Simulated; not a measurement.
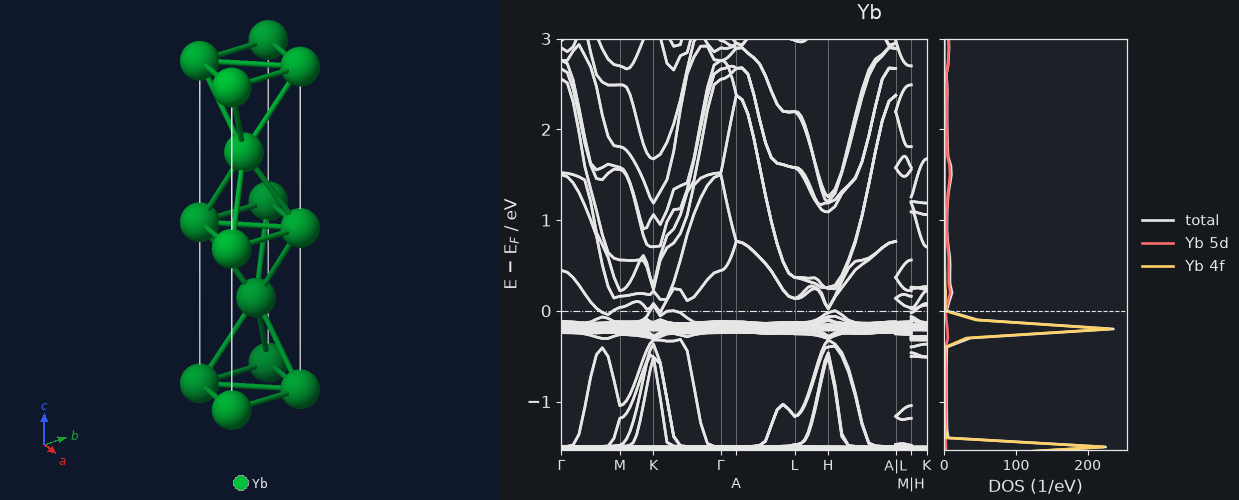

Band structure and density of states, beside the structure. Energies are counted from the Fermi level. The partial curves are projected on Löwdin-orthogonalised atomic shells.

The input:

```
crystal:
  lattice:
    - [3.6397839591, 0.0, 0.0]
    - [-1.8198919796, 3.1521453729, 0.0]
    - [0.0, 0.0, 11.8985529859]
  atoms:
    - { symbol: Yb, position: [0.0, 0.0, 0.0] }
    - { symbol: Yb, position: [0.0, 0.0, 0.5] }
    - { symbol: Yb, position: [0.3333333333, 0.6666666667, 0.25] }
    - { symbol: Yb, position: [0.6666666667, 0.3333333333, 0.75] }
basis:
  ecutwfc: 600
  ecutrho_ratio: 5
kpoints:
  mp_grid: { grid: [14, 14, 4] }
  band_path:
    path:
      - [[0.0, 0.0, 0.0], [0.5, 0.0, 0.0], [0.33333333, 0.33333333, 0.0], [0.0, 0.0, 0.0], [0.0, 0.0, 0.5], [0.5, 0.0, 0.5], [0.33333333, 0.33333333, 0.5], [0.0, 0.0, 0.5]]
      - [[0.5, 0.0, 0.5], [0.5, 0.0, 0.0]]
      - [[0.33333333, 0.33333333, 0.5], [0.33333333, 0.33333333, 0.0]]
    npoints: 10
hamiltonian:
  xc: pbe
scf:
  occupations: { method: gaussian, width: 0.05 }
  n_extra_bands: 58
output:
  forces: true
  stress: true
  eigenvalues: true
  populations: true
  hubbard: { sites: [{ species: Yb, l: f }] }
  dos: { projected: true, de: 0.02, nscf_kmesh: { grid: [21, 21, 6] } }
  bader: true
magnetization:
  noncollinear: true
  spin_orbit: true
checkpoint:
  read: start.run
  write: ck
  compress: false
  write_wavefunctions: false
  write_every: 100000
```

### Metal, semiconductor or insulator?

A metal: bands cross the Fermi level along this path.

### Are there flat bands near the Fermi level?

34 bands within 1.5 eV of the Fermi level are narrower than 0.3 eV along the path; they lie between −1.5 and 0.1 eV and signal localised states.

### By band count a gap could open at this filling. What closes it?

The last band that the electron count would fill rises to 0.06 eV above the Fermi level at K, leaving holes there, and the next band dips to 0.04 eV below it between Γ and M, holding electrons: an overlap of 0.11 eV, small enough to call it a semimetal.

The run behind this (4 atoms in its input, 2 SCF iterations) took 8.3 min (wall time) on 4 threads (processor not recorded). The program was a development build.
